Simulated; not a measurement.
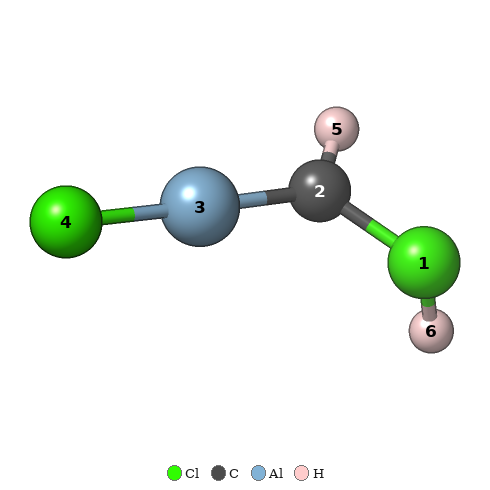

The atoms are numbered. Charge +1, singlet. The computed structure is the end point of a PBE0-D4/def2-TZVP optimisation. No frequency run is at hand to confirm it as a minimum.

Which atoms are bonded, and how long are the bonds?

```
   bond  length (Å)
 Cl1–C2       1.707
 Cl1–H6       1.321
 C2–Al3       1.809
  C2–H5       1.083
Al3–Cl4       2.018
```

The PBE0-D4/def2-TZVP run behind this (6 atoms in its input) took 30 s of wall time on 2 threads of Arm Neoverse V1. The host was shared, so the time is rough. The program was a development build.
